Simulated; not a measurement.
# The band structure of PtTe₂

A single layer of PtTe₂ with a hexagonal cell, 2.8 Å from its lowest to its highest nuclei; a = 4.027 Å in the plane. The plot shows bands computed with PBE (a plane-wave cutoff of 420 eV and 6 × 6 × 1 k-points). Dots are the computed points. Zero is the top of the valence band.

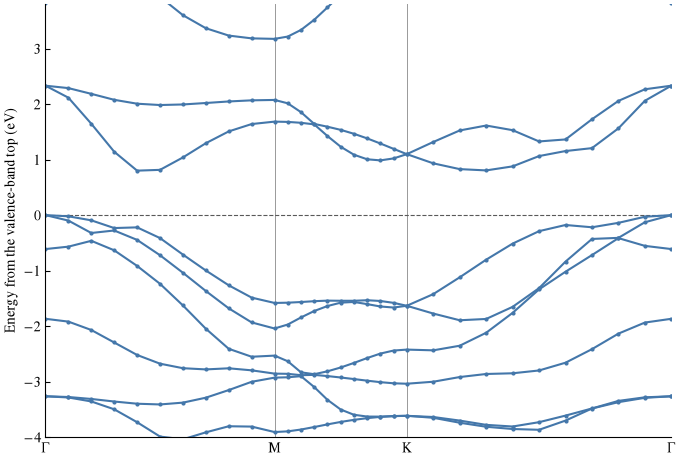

## Exercises

1. Where on the path does the valence band peak?
2. Where is the bottom of the conduction band?
3. Is the gap on this path direct, and how large is it?

## Answers

1. At Γ.
2. Between Γ and M (about 40 % of the way from Γ). Another minimum, between K and Γ (about 30 % of the way from K), lies only 4 meV higher.
3. Indirect, 0.80 eV; the smallest vertical gap is 1.02 eV.

Spin–orbit coupling is left out.

The run (SCF and bands, PBE, Te2Pt, 3 atoms, k-mesh 6×6×1, cutoff 420 eV) took 41 s on 8 threads of Intel Xeon at 2.70GHz, shared host.
